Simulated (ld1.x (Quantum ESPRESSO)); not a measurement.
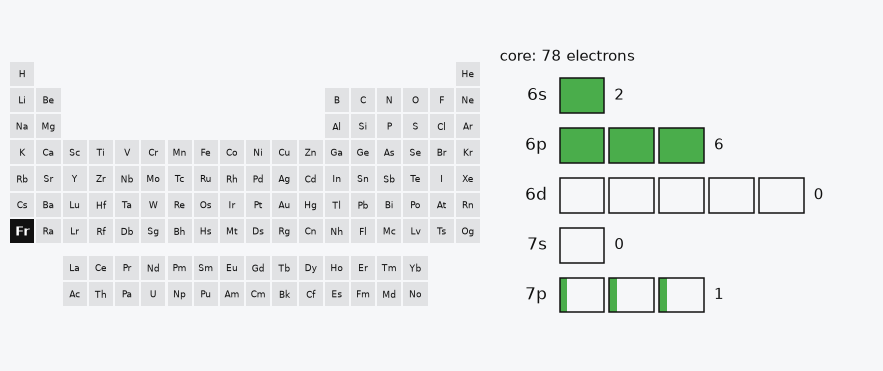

Left, the place of francium in the periodic table; right, the valence shells of the reference configuration: a box for each of the 2l + 1 orbitals, shaded by the share of the shell that is filled, with the electron count at the right.

Run report: Fr, pseudopotential generation (part 1 of 2)

System: francium (Fr, Z = 87), core [Xe] 4f14 5d10, reference valence 6s2 6p6 6d0 7s0 7p1, valence charge 9.
Method: ultrasoft potential, LDA (PZ), scalar-relativistic, made with ld1.x (Quantum ESPRESSO) 7.5.

**Input**
```
 &input
   title='Fr', zed=87., rel=1, dft='PZ', iswitch=3,
   config='[Rn] 6d0 7s0 7p1',
   nld=3, rlderiv=4.85, eminld=-4.0, emaxld=5.0, deld=0.02
 /
 &inputp
   pseudotype=3, tm=.true., lloc=-1, rcloc=4.05,
   nlcc=.true., new_core_ps=.true., rcore=2.90,
   which_augfun='PSQ', rmatch_augfun_nc=.true.,
   file_pseudopw='Fr.UPF', file_wfcaegen='ae.wfc', file_wfcncgen='nc.wfc', file_beta='beta', file_chi='chi', file_wfcusgen='us.wfc'
 /
6
6S  1  0   2.00   0.00  2.25  2.90  0.0
7S  2  0   0.00   0.00  2.25  2.90  0.0
6P  2  1   6.00   0.00  3.45  4.45  0.0
7P  3  1   1.00   0.00  3.45  4.45  0.0
6D  3  2   0.00   0.00  2.60  2.76  0.0
6D  3  2   0.00   2.00  2.60  2.76  0.0
 &test
   configts(1)='6s2 6p6 6d0 7s0 7p1'
 /
```

**Input of the test run**
```
 &input
   title='Fr', zed=87., rel=1, dft='PZ', iswitch=2,
   config='[Rn] 6d0 7s0 7p1'
 /
 &test
   file_pseudo='Fr.UPF', nconf=10,
   configts(1)='6s2 6p6 6d0 7s0 7p1',
   configts(2)='6s2 6p6 6d0 7s1 7p0',
   configts(3)='6s2 6p6 6d0 7s0 7p0',
   configts(4)='6s2 6p6 6d0 7s0.5 7p0',
   configts(5)='6s2 6p5 6d0 7s1 7p0',
   configts(6)='6s2 6p6 6d0.5 7s0.5 7p0',
   configts(7)='6s1 6p6 6d0 7s1 7p0',
   configts(8)='6s2 6p6 6d1 7s0 7p0',
   configts(9)='6s2 6p6 6d0 7s0 7p1', lsdts(9)=1,
   configts(10)='6s2 6p6 6d0 7s1 7p0', lsdts(10)=1
 /
```

Hardware: 1 CPU thread, shared host.

Launched with:
```bash
ld1.x < Fr.in > Fr.out
```

**Log**
```
     Program LD1 v.7.5
     --------------------------- All-electron run ----------------------------

     Fr
     scalar relativistic calculation

     atomic number is 87.00
     dft =PZ   lsd =0 sic =0 latt =0  beta=0.20 tr2=1.0E-14
     Exchange-correlation= PZ
                           (   1   1   0   0   0   0   0)
     mesh =1287 r(mesh) = 100.39294 a.u. xmin = -7.00 dx = 0.01250
     1 Ry =  13.60569312 eV, c = 137.03599908

     n l     nl                  e(Ry)          e(Ha)          e(eV)
     1 0     1S 1( 2.00)     -7448.6940     -3724.3470   -101344.6442
     2 0     2S 1( 2.00)     -1362.8275      -681.4137    -18542.2126
     2 1     2P 1( 6.00)     -1151.9615      -575.9808    -15673.2353
     3 0     3S 1( 2.00)      -336.2261      -168.1131     -4574.5897
     3 1     3P 1( 6.00)      -276.8331      -138.4166     -3766.5066
     4 0     4S 1( 2.00)       -81.3673       -40.6837     -1107.0586
     4 1     4P 1( 6.00)       -61.9324       -30.9662      -842.6337
     3 2     3D 1(10.00)      -220.8941      -110.4470     -3005.4168
     5 0     5S 1( 2.00)       -16.4217        -8.2109      -223.4291
     5 1     5P 1( 6.00)       -10.6621        -5.3311      -145.0656
     4 2     4D 1(10.00)       -40.9140       -20.4570      -556.6632
     6 0     6S 1( 2.00)        -2.2188        -1.1094       -30.1879
     5 2     5D 1(10.00)        -4.3509        -2.1755       -59.1971
     4 3     4F 1(14.00)       -18.0810        -9.0405      -246.0051
     6 1     6P 1( 6.00)        -1.0129        -0.5064       -13.7808
     6 2     6D 1( 0.00)        -0.0827        -0.0414        -1.1254
     7 0     7S 1( 0.00)        -0.2283        -0.1142        -3.1065
     7 1     7P 1( 1.00)        -0.0956        -0.0478        -1.3004

     final scf error:  4.0E-15 reached in  25 iterations

     Etot =  -48492.079417 Ry,  -24246.039708 Ha, -659768.351443 eV

     Ekin =   55861.999697 Ry,   27930.999849 Ha,  760041.225115 eV
     Encl = -121863.021301 Ry,  -60931.510651 Ha,-1658030.870863 eV
     Eh   =   18339.772815 Ry,    9169.886408 Ha,  249525.320872 eV
     Exc  =    -830.830628 Ry,    -415.415314 Ha,  -11304.026567 eV

     normalization and overlap integrals

     s(1S/1S) =  1.000000  <r> =   0.0148  <r2> =    0.0003  r(max) =   0.0090
     s(2S/2S) =  1.000000  <r> =   0.0622  <r2> =    0.0046  r(max) =   0.0528
     s(2P/2P) =  1.000000  <r> =   0.0572  <r2> =    0.0040  r(max) =   0.0443
     s(3S/3S) =  1.000000  <r> =   0.1605  <r2> =    0.0295  r(max) =   0.1491
     s(3P/3P) =  1.000000  <r> =   0.1636  <r2> =    0.0311  r(max) =   0.1491
     s(4S/4S) =  1.000000  <r> =   0.3503  <r2> =    0.1384  r(max) =   0.3317
     s(4P/4P) =  1.000000  <r> =   0.3754  <r2> =    0.1600  r(max) =   0.3531
     s(3D/3D) =  1.000000  <r> =   0.1484  <r2> =    0.0258  r(max) =   0.1220
     s(5S/5S) =  1.000000  <r> =   0.7491  <r2> =    0.6276  r(max) =   0.7023
     s(5P/5P) =  1.000000  <r> =   0.8473  <r2> =    0.8070  r(max) =   0.7859
     s(4D/4D) =  1.000000  <r> =   0.3916  <r2> =    0.1766  r(max) =   0.3576
     s(6S/6S) =  1.000000  <r> =   1.7564  <r2> =    3.4600  r(max) =   1.5826
     s(5D/5D) =  1.000000  <r> =   1.0347  <r2> =    1.2229  r(max) =   0.9131
     s(4F/4F) =  1.000000  <r> =   0.3972  <r2> =    0.1864  r(max) =   0.3156
     s(6P/6P) =  1.000000  <r> =   2.2445  <r2> =    5.7145  r(max) =   1.9330
     s(6D/6D) =  1.000000  <r> =   5.6166  <r2> =   39.1736  r(max) =   3.6114
     s(7S/7S) =  1.000000  <r> =   5.2287  <r2> =   31.1642  r(max) =   4.3562
     s(7P/7P) =  1.000000  <r> =   7.8669  <r2> =   69.9118  r(max) =   6.8318

     ------------------------ End of All-electron run ------------------------

     --------------------- Generating US pseudopotential ---------------------

      Generating local potential from pseudized AE potential:
      Matching radius rcloc =   4.0500

      Local pseudo, rcloc= 4.092 Estimated cut-off energy=     1.47 Ry

      Computing core charge for nlcc:

       r > 2.92 : true rho core
      Core charge pseudized with two Bessel functions
      Integrated core pseudo-charge :   0.61
      Wfc-us  6S rcutus= 2.884  Estimated cut-off energy=     6.69 Ry
      Wfc-us  7S rcutus= 2.884  Estimated cut-off energy=    13.52 Ry
      Wfc-us  6P rcutus= 4.411  Estimated cut-off energy=     4.56 Ry
      Wfc-us  7P rcutus= 4.411  Estimated cut-off energy=     8.54 Ry
      Wfc-us  6D rcutus= 2.743  Estimated cut-off energy=    14.34 Ry
      Wfc-us  6D rcutus= 2.743  Estimated cut-off energy=    19.75 Ry

     Q pseudized with Bessel functions
     Expected ecutrho=      64.6641 due to l1=  2   l2=  2

     ------------------- End of pseudopotential generation -------------------

     --------------------------- All-electron run ----------------------------

     Fr
     scalar relativistic calculation

     atomic number is 87.00
     dft =PZ   lsd =0 sic =0 latt =0  beta=0.20 tr2=1.0E-14
     Exchange-correlation= PZ
                           (   1   1   0   0   0   0   0)
     mesh =1287 r(mesh) = 100.39294 a.u. xmin = -7.00 dx = 0.01250
     1 Ry =  13.60569312 eV, c = 137.03599908

     n l     nl                  e(Ry)          e(Ha)          e(eV)
     1 0     1S 1( 2.00)     -7448.6940     -3724.3470   -101344.6442
     2 0     2S 1( 2.00)     -1362.8275      -681.4137    -18542.2126
     2 1     2P 1( 6.00)     -1151.9615      -575.9808    -15673.2353
     3 0     3S 1( 2.00)      -336.2261      -168.1131     -4574.5897
     3 1     3P 1( 6.00)      -276.8331      -138.4166     -3766.5066
     4 0     4S 1( 2.00)       -81.3673       -40.6837     -1107.0586
     4 1     4P 1( 6.00)       -61.9324       -30.9662      -842.6337
     3 2     3D 1(10.00)      -220.8941      -110.4470     -3005.4168
     5 0     5S 1( 2.00)       -16.4217        -8.2109      -223.4291
     5 1     5P 1( 6.00)       -10.6621        -5.3311      -145.0656
     4 2     4D 1(10.00)       -40.9140       -20.4570      -556.6632
     6 0     6S 1( 2.00)        -2.2188        -1.1094       -30.1879
     5 2     5D 1(10.00)        -4.3509        -2.1755       -59.1971
     4 3     4F 1(14.00)       -18.0810        -9.0405      -246.0051
     6 1     6P 1( 6.00)        -1.0129        -0.5064       -13.7808
     6 2     6D 1( 0.00)        -0.0827        -0.0414        -1.1254
     7 0     7S 1( 0.00)        -0.2283        -0.1142        -3.1065
     7 1     7P 1( 1.00)        -0.0956        -0.0478        -1.3004

     final scf error:  4.0E-15 reached in  25 iterations

     Etot =  -48492.079417 Ry,  -24246.039708 Ha, -659768.351443 eV

     Ekin =   55861.999697 Ry,   27930.999849 Ha,  760041.225115 eV
     Encl = -121863.021301 Ry,  -60931.510651 Ha,-1658030.870863 eV
     Eh   =   18339.772815 Ry,    9169.886408 Ha,  249525.320872 eV
     Exc  =    -830.830628 Ry,    -415.415314 Ha,  -11304.026567 eV

     normalization and overlap integrals

     s(1S/1S) =  1.000000  <r> =   0.0148  <r2> =    0.0003  r(max) =   0.0090
     s(2S/2S) =  1.000000  <r> =   0.0622  <r2> =    0.0046  r(max) =   0.0528
     s(2P/2P) =  1.000000  <r> =   0.0572  <r2> =    0.0040  r(max) =   0.0443
     s(3S/3S) =  1.000000  <r> =   0.1605  <r2> =    0.0295  r(max) =   0.1491
     s(3P/3P) =  1.000000  <r> =   0.1636  <r2> =    0.0311  r(max) =   0.1491
     s(4S/4S) =  1.000000  <r> =   0.3503  <r2> =    0.1384  r(max) =   0.3317
     s(4P/4P) =  1.000000  <r> =   0.3754  <r2> =    0.1600  r(max) =   0.3531
     s(3D/3D) =  1.000000  <r> =   0.1484  <r2> =    0.0258  r(max) =   0.1220
     s(5S/5S) =  1.000000  <r> =   0.7491  <r2> =    0.6276  r(max) =   0.7023
     s(5P/5P) =  1.000000  <r> =   0.8473  <r2> =    0.8070  r(max) =   0.7859
     s(4D/4D) =  1.000000  <r> =   0.3916  <r2> =    0.1766  r(max) =   0.3576
     s(6S/6S) =  1.000000  <r> =   1.7564  <r2> =    3.4600  r(max) =   1.5826
     s(5D/5D) =  1.000000  <r> =   1.0347  <r2> =    1.2229  r(max) =   0.9131
     s(4F/4F) =  1.000000  <r> =   0.3972  <r2> =    0.1864  r(max) =   0.3156
     s(6P/6P) =  1.000000  <r> =   2.2445  <r2> =    5.7145  r(max) =   1.9330
     s(6D/6D) =  1.000000  <r> =   5.6166  <r2> =   39.1736  r(max) =   3.6114
     s(7S/7S) =  1.000000  <r> =   5.2287  <r2> =   31.1642  r(max) =   4.3562
     s(7P/7P) =  1.000000  <r> =   7.8669  <r2> =   69.9118  r(max) =   6.8318

     ------------------------ End of All-electron run ------------------------

     Computing logarithmic derivative in   4.84458
     Computing logarithmic derivative in   4.84458
     Computing the partial wave expansion
     R is outside the sphere for l=    0 j= 0.00
     R is outside the sphere for l=    0 j= 0.00
     R is outside the sphere for l=    1 j= 0.00
     R is outside the sphere for l=    1 j= 0.00
     R is outside the sphere for l=    2 j= 0.00
     R is outside the sphere for l=    2 j= 0.00

     ---------------------- Testing the pseudopotential ----------------------

     Fr
     scalar relativistic calculation

     atomic number is 87.00   valence charge is  9.00
     dft =PZ   lsd =0 sic =0 latt =0  beta=0.20 tr2=1.0E-14
     mesh =1287 r(mesh) = 100.39294 xmin = -7.00 dx = 0.01250

     n l     nl             e AE (Ry)        e PS (Ry)    De AE-PS (Ry)
     1 0     6S   1( 2.00)       -2.21877       -2.21876       -0.00000
     2 1     6P   1( 6.00)       -1.01287       -1.01287       -0.00000
     3 2     6D   1( 0.00)       -0.08271       -0.08271       -0.00000
     2 0     7S   1( 0.00)       -0.22832       -0.22832       -0.00000
     3 1     7P   1( 1.00)       -0.09558       -0.09558       -0.00000

     eps = 8.9E-15  iter =  3

     Etot =  -48492.079417 Ry,  -24246.039708 Ha, -659768.351443 eV
     Etotps =   -39.486256 Ry,     -19.743128 Ha,    -537.237888 eV

     Ekin =       6.171111 Ry,       3.085556 Ha,      83.962246 eV
     Encl =     -66.994927 Ry,     -33.497464 Ha,    -911.512423 eV
     Ehrt =      30.146244 Ry,      15.073122 Ha,     410.160549 eV
     Ecxc =      -6.358697 Ry,      -3.179348 Ha,     -86.514473 eV
     (Ecc =      -0.263424 Ry,      -0.131712 Ha,      -3.584067 eV)
     Epseu=      -2.449988 Ry,      -1.224994 Ha,     -33.333787 eV

     ---------------------- End of pseudopotential test ----------------------
```

**Output of the test run (extracts)**
```
     ---------------------- Testing the pseudopotential ----------------------

     Fr
     scalar relativistic calculation

     atomic number is 87.00   valence charge is  9.00
     dft =PZ   lsd =0 sic =0 latt =0  beta=0.20 tr2=1.0E-14
     mesh =1287 r(mesh) = 100.39294 xmin = -7.00 dx = 0.01250

     n l     nl             e AE (Ry)        e PS (Ry)    De AE-PS (Ry)
     1 0     6S   1( 2.00)       -2.21877       -2.21876       -0.00000
     2 1     6P   1( 6.00)       -1.01287       -1.01287       -0.00000
     3 2     6D   1( 0.00)       -0.08271       -0.08271       -0.00000
     2 0     7S   1( 0.00)       -0.22832       -0.22832       -0.00000
     3 1     7P   1( 1.00)       -0.09558       -0.09558       -0.00000

     eps = 8.9E-15  iter =  3

     Etot =  -48492.079417 Ry,  -24246.039708 Ha, -659768.351441 eV
     Etotps =   -39.486256 Ry,     -19.743128 Ha,    -537.237888 eV

     Ekin =       6.171111 Ry,       3.085556 Ha,      83.962246 eV
     Encl =     -66.994927 Ry,     -33.497464 Ha,    -911.512423 eV
     Ehrt =      30.146244 Ry,      15.073122 Ha,     410.160549 eV
     Ecxc =      -6.358697 Ry,      -3.179348 Ha,     -86.514473 eV
     (Ecc =      -0.263424 Ry,      -0.131712 Ha,      -3.584067 eV)
     Epseu=      -2.449988 Ry,      -1.224994 Ha,     -33.333787 eV

     ---------------------- End of pseudopotential test ----------------------

     ---------------------- Testing the pseudopotential ----------------------

     Fr
     scalar relativistic calculation

     atomic number is 87.00   valence charge is  9.00
     dft =PZ   lsd =0 sic =0 latt =0  beta=0.20 tr2=1.0E-14
     mesh =1287 r(mesh) = 100.39294 xmin = -7.00 dx = 0.01250

     n l     nl             e AE (Ry)        e PS (Ry)    De AE-PS (Ry)
     1 0     6S   1( 2.00)       -2.10907       -2.10175       -0.00732  !
     2 1     6P   1( 6.00)       -0.90706       -0.90252       -0.00454
     3 2     6D   1( 0.00)       -0.02305       -0.02338        0.00033
     2 0     7S   1( 1.00)       -0.17172       -0.17212        0.00040
     3 1     7P   1( 0.00)       -0.04780       -0.05014        0.00233

     eps = 1.1E-15  iter = 16

     Etot =  -48492.206655 Ry,  -24246.103328 Ha, -659770.082607 eV
     Etotps =   -39.612479 Ry,     -19.806240 Ha,    -538.955239 eV
     dEtot_ae =      -0.127238 Ry
     dEtot_ps =      -0.126223 Ry,   Delta E=      -0.001015 Ry

     Ekin =       5.518578 Ry,       2.759289 Ha,      75.084073 eV
     Encl =     -68.051326 Ry,     -34.025663 Ha,    -925.885465 eV
     Ehrt =      31.115895 Ry,      15.557947 Ha,     423.353316 eV
     Ecxc =      -6.445682 Ry,      -3.222841 Ha,     -87.697968 eV
     (Ecc =      -0.263424 Ry,      -0.131712 Ha,      -3.584067 eV)
     Epseu=      -1.749944 Ry,      -0.874972 Ha,     -23.809195 eV

     ---------------------- End of pseudopotential test ----------------------
```

(Continued in part 2.) Outcome of the run: generated, but the overlap operator is not positive, so unusable.

Run time: the run behind this took 1.8 s of wall time on one thread (processor not recorded).
